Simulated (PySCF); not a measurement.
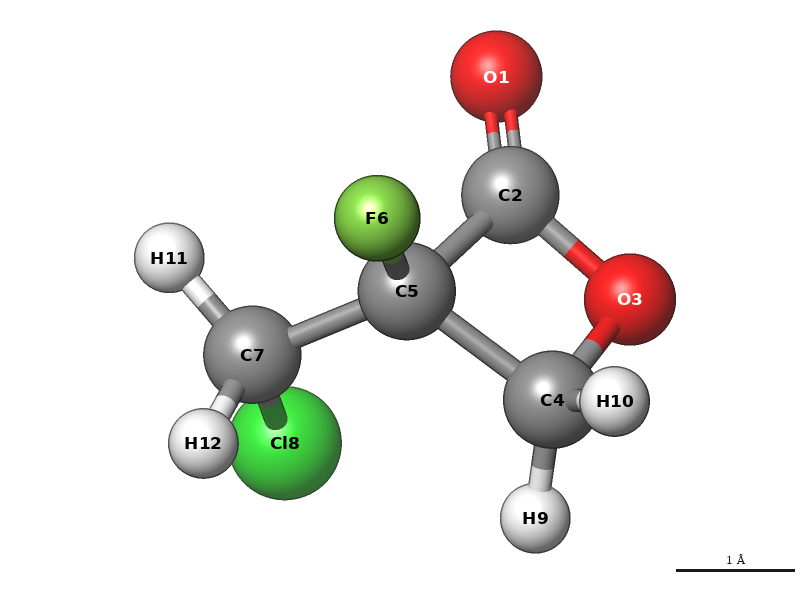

The view is orthographic, and the bar gives the scale. Geometry: an end point of a reaction path computed with GFN2-xTB.

Write Cartesian coordinates in Å in the frame of the picture: x to the right, y up, z towards the viewer, origin at the mean of the atomic positions.

```xyz
12
C4H4ClFO2
O    0.65   2.11  -1.18
C    0.77   1.10  -0.57
O    1.79   0.22  -0.52
C    1.13  -0.63   0.43
C   -0.11   0.29   0.41
F   -0.36   0.91   1.61
C   -1.42  -0.25  -0.14
Cl  -1.14  -1.00  -1.73
H    0.98  -1.64   0.04
H    1.66  -0.65   1.39
H   -2.12   0.57  -0.26
H   -1.83  -1.01   0.53
```

Time and hardware: the PBE0/pcSseg-1 NMR shielding run behind this (12 atoms in its input) took 57 s (wall time) on one thread (processor not recorded).
